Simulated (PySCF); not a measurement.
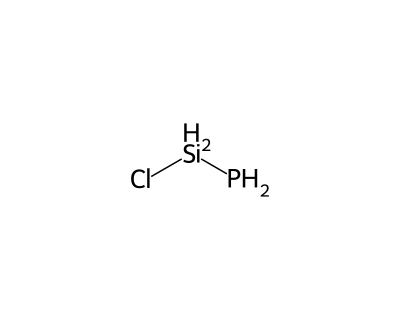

Figure made from data computed with PySCF.

A structural formula.

> Write the SMILES.

P[SiH2]Cl

> What is the molecular formula?

ClH4PSi.

> An optimisation with PBE0-D3(BJ)/def2-SVP gave a structure of which point group?

C1.

The PBE0-D3(BJ)/def2-SVP geometry optimisation behind this (7 atoms in its input) needed 30 s (wall time) on one thread of Arm Neoverse N1, with a peak memory of 0.32 GiB. The host was shared, so the time is rough.
